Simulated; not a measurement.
## Single-point calculation of Y

System: Y (P6₃/mmc, 2 atoms in the cell).
Method: DFT, r2SCAN, all-electron PAW with datasets made for the crystal, scalar-relativistic, no spin polarisation.

It belongs to a series of runs on one base structure; here: crystal datasets. Figures and captions count atoms from 1; the log counts them from 0 in places.

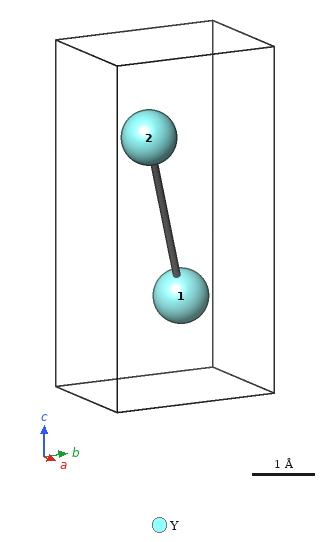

**Figure 1.** The structure (ball-and-stick view of the cell of the calculation, seen slightly off an axis; atoms are numbered from 1 in the order of the input). Near neighbours in the crystal (not all of them lie inside the picture): Y has 12 Y at 3.56 to 3.68 Å.

**Summary**

| quantity | value |
| --- | --- |
| outcome | converged |
| space group (tolerance 0.01 Å) | P6₃/mmc (194) |
| electrons in bands (core shells apart) | 22 |
| free energy | −184268.3413 eV |
| Fermi energy | 10.578 eV |
| pressure | 0.01 GPa |
| largest force (length of the vector) | under 0.001 eV/Å |
| hardware | 1 thread of Intel Xeon @ 2.50GHz (Skylake/Cascade Lake), 96 GiB of memory available, shared host |
| wall time | 42 s |
| peak memory | 0.72 GiB |

**Input file**
```yaml
crystal:
  lattice:
    - [3.6834765718, 0.0, 0.0]
    - [-1.8417382859, 3.1899842854, 0.0]
    - [0.0, 0.0, 5.7001678259]
  atoms:
    - { symbol: "Y", position: [0.3333333333, 0.6666666667, 0.25] }
    - { symbol: "Y", position: [0.6666666667, 0.3333333333, 0.75] }
kpoints:
  mp_grid: { grid: [16, 16, 9] }
scf:
  occupations: { method: fermi_dirac, width: 0.05 }
hamiltonian:
  xc: r2scan
  pseudopotentials: { kind: all_electron, datasets: crystal }
output:
  forces: true
  stress: true
  eigenvalues: true
```

Launch command:
```bash
dft run input.yaml --threads 1 --pin off --max-ram 3072MiB --backend cpu --events-out ev --progress --plain --runs-dir out
```

**What the program printed**
```
hamiltonian.pseudopotentials.datasets: crystal makes datasets for this crystal and solves the spheres of its atoms anew in each pass: cutoff 200.0 eV, the density's 1400.0 eV; recipe 189cec1a0bcf.33.16, for an error of 0.50 meV an atom under PBE, 1.0 meV for the cell; an energy difference from a run of another recipe may be off by several times the error for the cell, under r2SCAN by more, where some 0.1 meV an atom stays at smaller errors; Y in spheres of 1.376 Å, 11 of its electrons in bands
band count auto-derived: 21 (N_el = 22.0; filled up to band 11; 15 by the electrons, moments and atoms)
Engine: dft, x86_64-unknown-linux-gnu
Pseudopotentials: kind: all_electron
Pseudopotential: Y, paw, valence charge 11, recommended cutoff 200 eV (normal), crystal/all_electron/r2scan/scalar/gaussian/Y, Koelling and Harmon's equation, gaussian nucleus
Functional definition: r2SCAN
  parameter k0 = 0.174
  parameter k1 = 0.065
  parameter a1 = 4.9479
  exchange = r2scan_x(k0 = k0, k1 = k1, a1 = a1)
  correlation = r2scan_c
Crystal: 2 atoms, lattice volume = 66.978 Å³
Basis set: ecut = 200 eV, 439 PW (Γ), exchange–correlation on 72×72×108 points (27 copies of the dense FFT grid, shifted against one another)
Bands: 21, of which v1, the nominal top of the filled ones, is band 11 counted from 1 (10 counted from 0)
Symmetry: 24 space group operations
Space group: P63/mmc (ITA 194), of the structure as read, at distance tolerance 4.1e-5 Å
k-points: 150 of 2304
Non-local potential: Y, projectors of the file, l = 0: 2, l = 1: 2, l = 2: 2
PAW form: soft (Blöchl's): semilocal exchange-correlation on the pseudo side does not see the compensation charge
PAW one-centre angular grid: Y, 590 points (default); XC on its mesh's 1893 points in the sphere
Initial density: superposition of atomic densities (neutral atoms: chi_scale 0, normalization atom)
Initial wavefunctions: pseudopotential atomic-orbital guess
Functional: x = r2scan, c = r2scan; τ floored in thin density (d = 2e-4 eV/Å³)
iter 1 solved again at ethr=1.20e-3 eV; its pass at ethr=1.00e-1 eV (dr2=2.63e-1 eV) is discarded
SCF iter   1: F=—  HF=-184268.249996 eV  |F-HF|=—  |Δ(HF+E_count)|=         —  Δρ=1.57e-2  dr2=2.65e-1  dr2_τ=4.04e-3  ethr=1.20e-3  ⟨swp⟩=2.9  Hψ=17066  notcnv=0
preconditioner: auto → Kerker (q_TF=auto, 2.266 Å⁻¹)  [metal: Δε(μ)=0.007 eV  Ē_g=5.328 eV  σ=0.050 eV  W_gap=0.04  n_scr=22 (ndim 8)  ℏωp=11.1 eV  f_vac=0.000  D(μ)=3.55/eV (n_scr^D=34)]
SCF iter   2: F=—  HF=-184268.328758 eV  |F-HF|=—  |Δ(HF+E_count)|=   7.88e-2  Δρ=1.05e-2  dr2=1.21e-1  dr2_τ=4.26e-5  ethr=1.20e-3  ⟨swp⟩=2.1  Hψ=6314  notcnv=0
iter 3 solved again at ethr=5.02e-5 eV; its pass at ethr=5.49e-4 eV (dr2=1.10e-2 eV) is discarded
SCF iter   3: F=—  HF=-184268.335818 eV  |F-HF|=—  |Δ(HF+E_count)|=   7.06e-3  Δρ=3.95e-3  dr2=1.12e-2  dr2_τ=9.46e-5  ethr=5.02e-5  ⟨swp⟩=2.0  Hψ=13421  notcnv=0
SCF iter   4: F=—  HF=-184268.339707 eV  |F-HF|=—  |Δ(HF+E_count)|=   3.89e-3  Δρ=2.37e-3  dr2=3.76e-3  dr2_τ=2.61e-6  ethr=5.02e-5  ⟨swp⟩=2.0  Hψ=6223  notcnv=0
SCF iter   5: F=—  HF=-184268.341273 eV  |F-HF|=—  |Δ(HF+E_count)|=   1.57e-3  Δρ=2.97e-4  dr2=5.35e-5  dr2_τ=1.55e-6  ethr=1.71e-5  ⟨swp⟩=2.6  Hψ=7202  notcnv=0  defer=1
SCF iter   6: F=—  HF=-184268.341289 eV  |F-HF|=—  |Δ(HF+E_count)|=   1.59e-5  Δρ=1.33e-4  dr2=1.31e-5  dr2_τ=1.80e-7  ethr=2.43e-7  ⟨swp⟩=3.2  Hψ=6417  notcnv=0
SCF iter   7: F=—  HF=-184268.341296 eV  |F-HF|=—  |Δ(HF+E_count)|=   7.08e-6  Δρ=2.78e-5  dr2=6.05e-7  dr2_τ=4.18e-8  ethr=5.95e-8  ⟨swp⟩=2.9  Hψ=5065  notcnv=0
SCF iter   8: F=—  HF=-184268.341296 eV  |F-HF|=—  |Δ(HF+E_count)|=   3.64e-7  Δρ=1.10e-5  dr2=1.11e-7  dr2_τ=1.01e-9  ethr=2.75e-9  ⟨swp⟩=2.8  Hψ=5156  notcnv=0
SCF iter   9: F=-184268.341296 eV  HF=-184268.341296 eV  |F-HF|=1.28e-9  |Δ(HF+E_count)|=   3.71e-8  Δρ=3.16e-6  dr2=1.12e-8  dr2_τ=3.20e-11  ethr=5.04e-10  ⟨swp⟩=3.0  Hψ=5394  notcnv=0
SCF 1 converged in 9 iterations: F = -184268.341297 eV  dr2 = 1.12e-8
  Residual-converged pass: ⟨swp⟩=3.1  Hψ=6392  notcnv=0  max |occ|·‖R‖ = 5.3e-6 eV (tolerance 5.3e-6 eV)  dr2=1.11e-8  dr2_τ=3.44e-11  dr2_onsite=2.09e-9  max |Δocc| = 1.4e-9
  greatest PAW one-centre occupation: 0.992 electrons in one spin orbital (limit 2), on the Y atom at site 1 (counted from 0), in its partial waves of l = 0
```

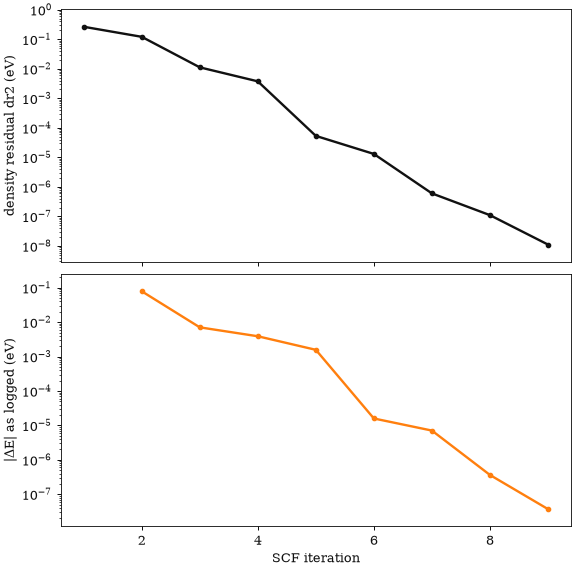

**Figure 2.** Convergence of the self-consistent field: density residual dr2 and size of the energy change against the SCF iteration. The residual falls at every step.

```
SCF converged after 9 iterations
Free energy (F): -184268.341297 eV
Harris-Foulkes:  -184268.341297 eV  (|F-HF|=1.28e-9)
Internal energy: -184268.311010 eV  (E = F + TS)
E sigma→0 (E₀):  -184268.326153 eV
Entropy (-TS):   -0.030286 eV (-15.143 meV/atom)
Past the cutoff: the bands carry plane waves up to 2.50 times it, of which those up to 1.5 times it add -0.001657 eV an atom, each by itself; the spheres take 0.000599 eV an atom off the energy for waves past 2.50 times it
Past the cutoffs: a stress includes 0.0041 GPa for waves and charges beyond them, in addition to the slope of what the spheres take
In the spheres:  the bands' charges fall short by 1.4e-6 e at most (sound up to 1e-3)
Fermi energy:    10.578110 eV
--- Per-component energies (eV) ---
  E_band       = -234.112880
  E_kinetic    = 302.368764
  E_local      = -1013.408803  (includes V_loc(G=0)·N_el)
  E_nonlocal   = 182.964829
  E_hartree    = 444.032842
  E_xc         = -149.434057
  E_vxc        = -217.466338  (∫ρ·V_xc dr)
  E_paw        = -185086.195016  (= ΣΔE_a)
  E_vpaw       = -3003.014369  (= ΣTr[D̂ρ^β])
  E_vtau       = 14.450458  (kinetic-family band-sum trace: ∫τ·v_τ [+ j·A + Jᵃ·Aᵃ] dr)
  E_ewald      = -1560.567261
  E_smearing   = -0.030286  (= −TS)
  E_closure    = 2611.927691  (closes the sum)
  Σ components = -184268.341297   (vs F -184268.341297, Δ=0.00e0)
  The terms above E_closure are by the made datasets' own strengths, without shells solved beside the bands.
--- Forces (eV/Å), atoms counted from 1 ---
  atom   1  Y     -0.00000000     0.00000000     0.00000000
  atom   2  Y     -0.00000000    -0.00000000    -0.00000000
  max |Σ_I F_I| component: 5.55e-17 eV/Å
--- Stress (GPa, compression-positive) ---
        0.017544      -0.000000       0.000000
       -0.000000       0.017544      -0.000000
        0.000000      -0.000000      -0.017200
  P = ⅓ Tr σ = 0.0060 GPa (0.060 kbar)
--- Band table (eV; the first three rows and the last of 150) ---
  k-point 0: bands = ["-33.6659", "-33.5891", "-13.2926", "-12.8141", "-12.8141", "-12.7222", "-12.7222", "-12.6903", "5.6851", "8.7311", "11.3908", "12.5142", "12.5142", "12.9632", "13.1905", "13.1905", "13.5793", "13.5793", "15.5298"]
  k-point 1: bands = ["-33.6636", "-33.5914", "-13.2754", "-12.8114", "-12.8114", "-12.7250", "-12.7250", "-12.7095", "5.7698", "8.6615", "11.3324", "12.4597", "12.4597", "12.8730", "13.1089", "13.1089", "13.7266", "13.7266", "15.5806"]
  k-point 2: bands = ["-33.6570", "-33.5982", "-13.2256", "-12.8034", "-12.8034", "-12.7646", "-12.7330", "-12.7330", "6.0177", "8.4274", "11.2522", "12.3709", "12.3709", "12.6208", "12.9128", "12.9128", "14.0849", "14.0849", "15.6584"]
  k-point 149: bands = ["-33.5911", "-33.5901", "-13.1651", "-13.1614", "-13.0204", "-12.9863", "-12.7911", "-12.7853", "9.9667", "9.9874", "10.3734", "10.4979", "10.9196", "11.0308", "13.4251", "13.7925", "15.3373", "15.4092", "17.4186"]
```
